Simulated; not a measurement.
# Structure of CSeO

CSeO in the trigonal space group R3m, with a = 6.670 Å and c = 6.025 Å. The picture shows the structure after relaxing cell and atoms with PBEsol.

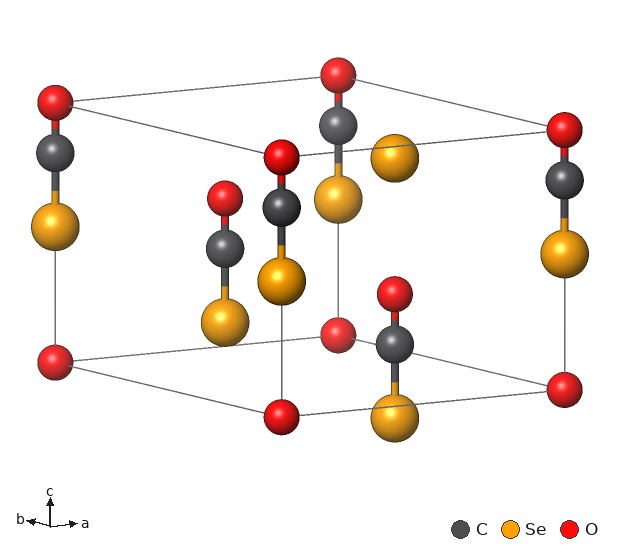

The frame is the conventional cell. Atoms beyond the cell are drawn where they complete the neighbours of those inside.

Around each C lie one O and one Se, in a straight line, one at 1.16 Å and one at 1.71 Å. Each Se is bound to one C. Each O is bound to one C. The bonds drawn end within small groups of atoms, which aren't bound to one another.

With 3 formula units in a cell of 232.1 Å³ the density is 2.30 g/cm³. The structure was constructed for the calculation and doesn't come from an experiment.

Run time: 34 s on 4 threads of Arm Neoverse V2, shared host (cell relaxation, PBEsol, CSeO, 3 atoms, k-mesh 6×6×6, cutoff 1170.1 eV).
